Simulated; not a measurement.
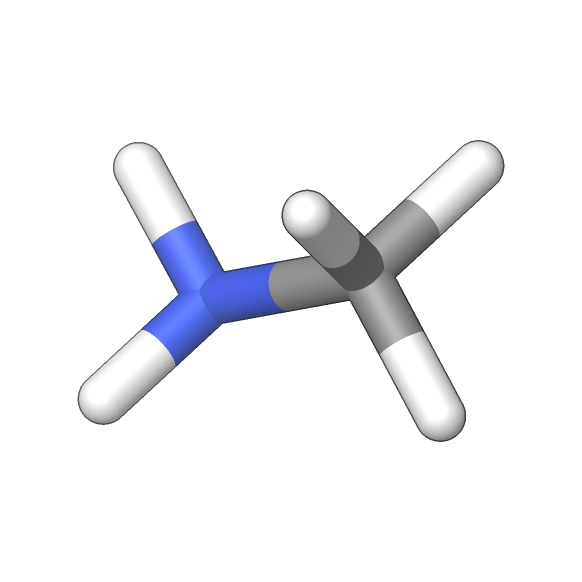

A stick model of a molecule. Colours: hydrogen white, nitrogen blue, carbon grey.

The geometry was computed by an optimisation with PBE0-D4/def2-TZVP.

Identify the structure.

Formula CH₅N. This geometry has Cs symmetry. Coordination: 1 N trigonal pyramidal; 1 C tetrahedral.

The parts below concern this one geometry. Atoms keep their numbers from picture to picture.

### Electronic properties

Level of theory: RKS r2SCAN0-D4/def2-TZVPP.

Give the dispersion correction at this level.

−1.5 kJ/mol.

### Charges

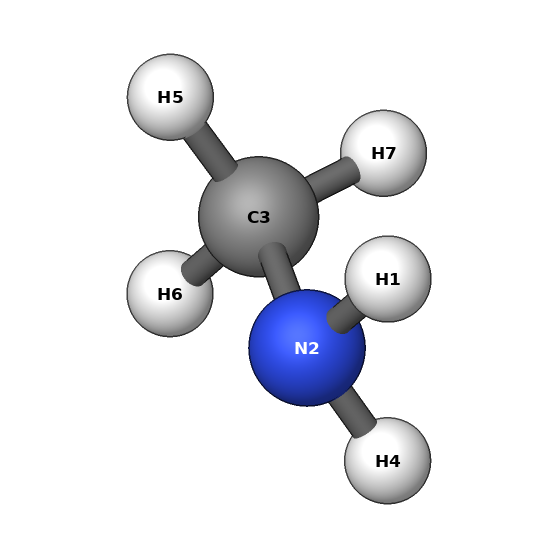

The questions are on Mulliken charges. Method: RKS PBE0-D4/def2-TZVP.

Give the Mulliken charges atom by atom.

| atom | value (e) |
| --- | --- |
| H1 | 0.22 |
| N2 | −0.52 |
| C3 | −0.27 |
| H4 | 0.22 |
| H5 | 0.12 |
| H6 | 0.12 |
| H7 | 0.10 |

### Vibrations

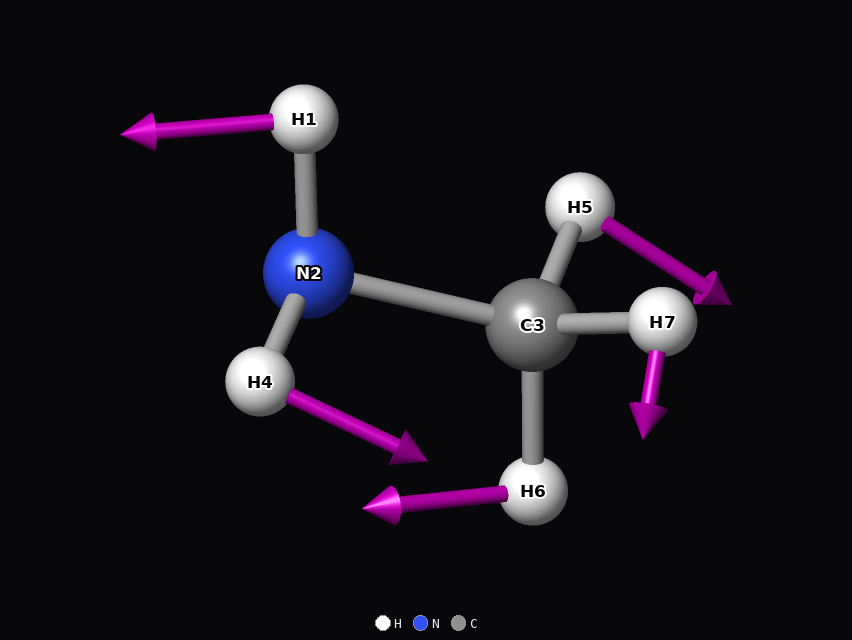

The arrows show one normal mode. Harmonic vibrations computed with RKS PBE0-D4/def2-TZVP at a stationary point of the same level.

What kind of motion is it?

Mostly angle bending.

Estimate its harmonic wavenumber.

975 cm⁻¹; it is mode 3 of 15 counted from the lowest.

Mulliken values depend strongly on the basis set and can even reverse the polarity of a bond.

Wall times with 7 atoms in the input: r2SCAN0-D4/def2-TZVPP, 0.85 s; PBE0-D4/def2-TZVP relaxation, 2.6 s; PBE0-D4/def2-TZVP vibrational analysis, 12 s. They ran on 4 threads of Arm Neoverse V2. Launch command: `dft run in.yaml --threads 4 --pin off --events-out ev --progress --plain --max-ram 9574MiB`. Each time covers all that its run computed. The hosts were shared, so the times are rough. The program was a development build.
